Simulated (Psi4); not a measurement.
# GaSiH3F2 (SMILES [F][Ga]([F])[SiH3]): MP2/aug-cc-pVDZ (Cholesky decomposition, density fitting for correlation, cholesky tolerance 0.001, sweep point 6)

What is the vertical singlet–triplet gap of GaSiH3F2 at MP2/aug-cc-pVDZ (Cholesky decomposition, density fitting for correlation, cholesky tolerance 0.001, sweep point 6)? 

Program for the calculation: Psi4 1.11.

6 further runs of the same task are left out: 2 for a known fault of the program, 2 that didn't finish, 2 set aside as unsound or not needed.

## 1. The molecule

GaSiH3F2: 7 atoms, total charge 0, spin state singlet. As SMILES, `[F][Ga]([F])[SiH3]`. The coordinates come from a PBE0-D4/def2-TZVP relaxation.

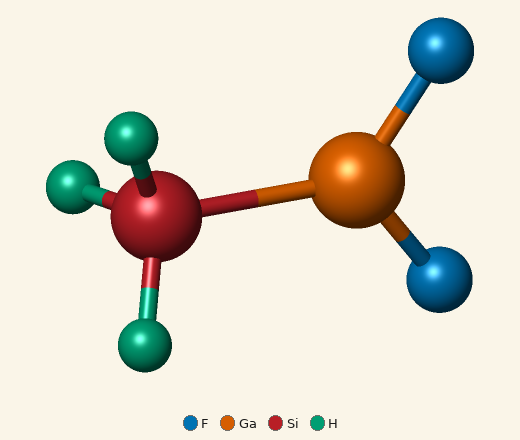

The structure, seen from a chosen angle (fluorine blue, gallium orange, silicon red, hydrogen teal).

## 2. The energy at MP2/aug-cc-pVDZ (Cholesky decomposition, density fitting for correlation, cholesky tolerance 0.001, sweep point 6)

Input file input.inp:

```
memory 1600 mb

molecule {
  0 1
  F      0.337700    -1.716900     2.042000
  Ga     0.749800    -0.872200     0.566000
  F      2.304600    -1.409500    -0.029300
  Si    -0.636100     0.761900    -0.486900
  H      0.191200     1.594100    -1.392900
  H     -1.267600     1.599600     0.561500
  H     -1.679500     0.043100    -1.260400
  symmetry c1
}

set globals {
  reference rhf
  puream true
  scf_type cd
  num_frozen_docc 16
  cholesky_tolerance 0.001
}

energy("mp2/aug-cc-pVDZ")
```

Launch:

```console
$ psi4 input.inp input.out -n 1
```

input.out:

```text
[...]
  Running in c1 symmetry.
[...]
  Nuclear repulsion =  353.836782316997471
[...]
  Multiplicity = 1
[...]
  Nalpha       = 33
  Nbeta        = 33
[...]
    Number of basis functions: 136
[...]
   @RHF iter   1: -2412.33180197855199   -4.74271e+00   7.90862e-03 ADIIS/DIIS
[...]
   @RHF iter  11: -2412.89224685036106    4.54747e-13   7.31019e-09 DIIS
[...]
    Orbital Energies [Eh]
    ---------------------
    Doubly Occupied:
       1A   -378.913951     2A    -68.817619     3A    -48.257894
       4A    -42.589170     5A    -42.585797     6A    -42.585555
       7A    -26.258881     8A    -26.258751     9A     -6.468331
      10A     -6.166106    11A     -4.564924    12A     -4.558545
      13A     -4.557835    14A     -4.272351    15A     -4.271992
      16A     -4.271936    17A     -1.534793    18A     -1.530903
      19A     -1.267097    20A     -1.265695    21A     -1.264563
      22A     -1.260816    23A     -1.254303    24A     -0.757501
      25A     -0.680294    26A     -0.625900    27A     -0.614510
      28A     -0.611391    29A     -0.595947    30A     -0.589811
      31A     -0.516053    32A     -0.515174    33A     -0.438412
[...]
  @RHF Final Energy: -2412.89224685036106
   => Energetics <=
    Nuclear Repulsion Energy =            353.8367823169974713
    One-Electron Energy =               -4072.0124541211412179
    Two-Electron Energy =                1305.2834249537827418
    Total Energy =                      -2412.8922468503610617
[...]
 Multipole Moments:
 ------------------------------------------------------------------------------------
     Multipole            Electronic (a.u.)      Nuclear  (a.u.)        Total (a.u.)
 ------------------------------------------------------------------------------------
 L = 1.  Multiply by 2.5417464519 to convert [e a0] to [Debye]
 Dipole X            :          5.8318686           -6.6975421           -0.8656736
 Dipole Y            :         -6.7969389            7.8557275            1.0587887
 Dipole Z            :          4.4098118           -5.0778803           -0.6680686
 Magnitude           :                                                    1.5220840
[...]
```

Wall time 34 s (1 thread of AMD EPYC 7R43 (Zen 3), shared host); peak memory 0.48 GiB.

## 3. The triplet, same level

Input file input.inp:

```
memory 1600 MB

molecule molecule1 {
  0 3
  F      0.337700    -1.716900     2.042000
  Ga     0.749800    -0.872200     0.566000
  F      2.304600    -1.409500    -0.029300
  Si    -0.636100     0.761900    -0.486900
  H      0.191200     1.594100    -1.392900
  H     -1.267600     1.599600     0.561500
  H     -1.679500     0.043100    -1.260400
  units angstrom
  symmetry c1
}

set globals {
  basis aug-cc-pVDZ
  reference uhf
  puream true
  scf_type cd
  num_frozen_docc 16
  cholesky_tolerance 0.001
  maxiter 100
}

energy("mp2")
```

Launch:

```console
$ psi4 input.inp input.out -n 1
```

input.out:

```text
[...]
  Running in c1 symmetry.
[...]
  Nuclear repulsion =  353.836782316997471
[...]
  Multiplicity = 3
[...]
  Nalpha       = 34
  Nbeta        = 32
[...]
    Number of basis functions: 136
[...]
   @UHF iter   1: -2411.73520255166477   -4.14611e+00   8.63430e-03 ADIIS/DIIS
[...]
   @UHF iter  20: -2412.70576534287375   -1.72804e-11   6.08414e-09 DIIS
[...]
   @S^2 Observed:                2.007459626E+00
[...]
    Orbital Energies [Eh]
    ---------------------
    Alpha Occupied:
       1A   -378.930348     2A    -68.890789     3A    -48.273579
       4A    -42.605167     5A    -42.602949     6A    -42.601346
       7A    -26.261571     8A    -26.259759     9A     -6.486275
      10A     -6.234963    11A     -4.582058    12A     -4.580482
      13A     -4.574872    14A     -4.347311    15A     -4.338966
      16A     -4.338202    17A     -1.537258    18A     -1.533481
      19A     -1.286988    20A     -1.285293    21A     -1.278520
      22A     -1.275522    23A     -1.274982    24A     -0.827905
      25A     -0.690512    26A     -0.627978    27A     -0.621409
      28A     -0.621102    29A     -0.605471    30A     -0.589552
      31A     -0.565486    32A     -0.559030    33A     -0.534639
      34A     -0.237926
[...]
  @UHF Final Energy: -2412.70576534287375
   => Energetics <=
    Nuclear Repulsion Energy =            353.8367823169974713
    One-Electron Energy =               -4070.4744691769983547
    Two-Electron Energy =                1303.9319215171269661
    Total Energy =                      -2412.7057653428737467
  UHF NO Occupations:
  HONO-2 :   32  A 1.9980531
  HONO-1 :   33  A 1.0000000
[...]
 Multipole Moments:
 ------------------------------------------------------------------------------------
     Multipole            Electronic (a.u.)      Nuclear  (a.u.)        Total (a.u.)
 ------------------------------------------------------------------------------------
 L = 1.  Multiply by 2.5417464519 to convert [e a0] to [Debye]
 Dipole X            :          5.2547262           -6.6975421           -1.4428160
 Dipole Y            :         -6.3030737            7.8557275            1.5526538
 Dipole Z            :          3.9820421           -5.0778803           -1.0958382
 Magnitude           :                                                    2.3860665
[...]
```

Wall time 39 s (1 thread of AMD EPYC 7R43 (Zen 3), shared host); peak memory 0.48 GiB.

## 4. Results

Level: MP2/aug-cc-pVDZ (Cholesky decomposition, density fitting for correlation, cholesky tolerance 0.001, sweep point 6), 16 core orbitals frozen.

| quantity | value |
| --- | --- |
| singlet: total energy | -2413.50321 Eh |
| singlet: HOMO energy (Hartree–Fock orbitals) | -11.93 eV |
| singlet: LUMO energy (Hartree–Fock orbitals) | 0.59 eV |
| singlet: HOMO–LUMO gap (Hartree–Fock orbitals) | 12.52 eV |
| singlet: correlation energy (16 core orbitals frozen) | -611.0 mEh |
| triplet: total energy | -2413.30228 Eh |
| triplet: HOMO energy (Hartree–Fock orbitals) (highest over α and β) | -6.47 eV |
| triplet: LUMO energy (Hartree–Fock orbitals) (lowest over α and β) | -3.29 eV |
| triplet: correlation energy (16 core orbitals frozen) | -596.5 mEh |
| triplet: ⟨S²⟩ of the reference determinant | 2.007 |
| vertical energy of the triplet above the singlet | 5.467 eV |

At this shape the triplet lies 5.47 eV (528 kJ/mol) above the singlet.
